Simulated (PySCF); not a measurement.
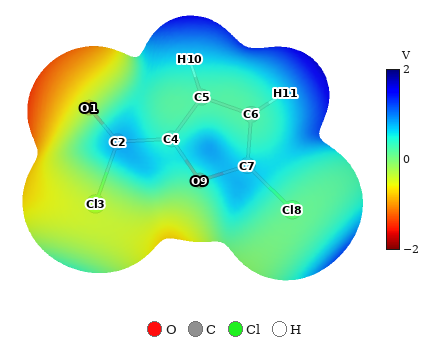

*C5H2Cl2O2 (SMILES O=C(Cl)c1ccc(Cl)o1). The molecular electrostatic potential painted on the density surface at 0.002 e/bohr³, seen across its widest extent; red is negative and blue positive.*

Geometry: GFN2-xTB.

The calculation used PBE0/pcSseg-1, SCF density, gas phase, non-relativistic in PySCF 2.14.0.

Input

```
{"job": {"kind": "nmr", "xc": "PBE0", "basis": "pcSseg-1"}, "charge": 0, "multiplicity": 1}
O      2.872339    -0.590003     0.157698
C      2.046551     0.266632     0.086263
Cl     2.505952     1.969452     0.046321
C      0.616017     0.084657     0.024171
C     -0.109684    -1.090356     0.033803
C     -1.462188    -0.724201    -0.045147
C     -1.464609     0.648536    -0.097672
Cl    -2.750868     1.741269    -0.203388
O     -0.228883     1.143006    -0.056720
H      0.297397    -2.079006     0.090379
H     -2.316601    -1.367315    -0.061672
```

Launched as:

```sh
OMP_NUM_THREADS=1 python probes_run.py task.json out
```

### Which sites attract a positive test charge, and which a negative one?

A positive charge is drawn to the negative regions and a negative charge to the positive ones. The most negative region (about −1.4 V) lies over O1, the most positive (about +1.7 V) over H11. Cl3 shows a σ-hole: about +0.3 V at the tip opposite its bond, against about −0.5 V on its flanks. Cl8 shows a σ-hole: about +1.2 V at the tip opposite its bond, against about +0.1 V on its flanks. O1 is a likely acceptor of a hydrogen bond.

### How polar is the molecule by this calculation?

Its dipole moment is 3.92 D.

Timing: the PBE0/pcSseg-1 NMR shielding run behind this (11 atoms in its input) took 29 s (wall time) on one thread of Arm Neoverse V1, with a peak memory of 0.79 GiB. The host was shared with other jobs.
